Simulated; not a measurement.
# Amorphous Hg₃₃S₂₅Se₈: density of states

Amorphous Hg₃₃S₂₅Se₈. The cell has 66 atoms. It was melted and quenched with a classical force field, then relaxed with the functional used here. Computed with r²SCAN (a plane-wave cutoff of 500 eV and the Γ point alone). The curves show what each element contributes.

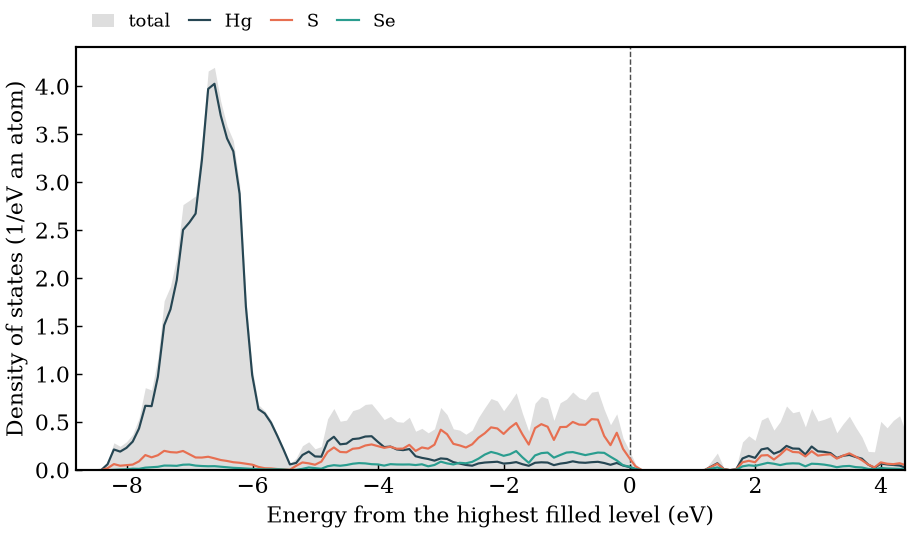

The gap between the highest filled and the lowest empty level is 1.4 eV. Only the Γ point was run; other k-points may narrow this a little. The uppermost 1.5 eV of filled states are mostly S p (about 65 %), then Se p (25 %). In the first eV above the gap, Hg s has the largest share (about 40 %). The coloured curves come from projections on atomic orbitals, which miss part of the empty states. Gaps from r²SCAN are as a rule too small. Spin–orbit coupling is left out. Another cell of the same composition would give somewhat different levels, above all at the edges of the gap, where single levels can stand apart from the rest.

The run (SCF and DOS, r2SCAN, Hg33Se8S25, 66 atoms, k-mesh 1×1×1, cutoff 500 eV) took 39 s on 4 threads of Intel Xeon 6975P-C (Granite Rapids), shared host.
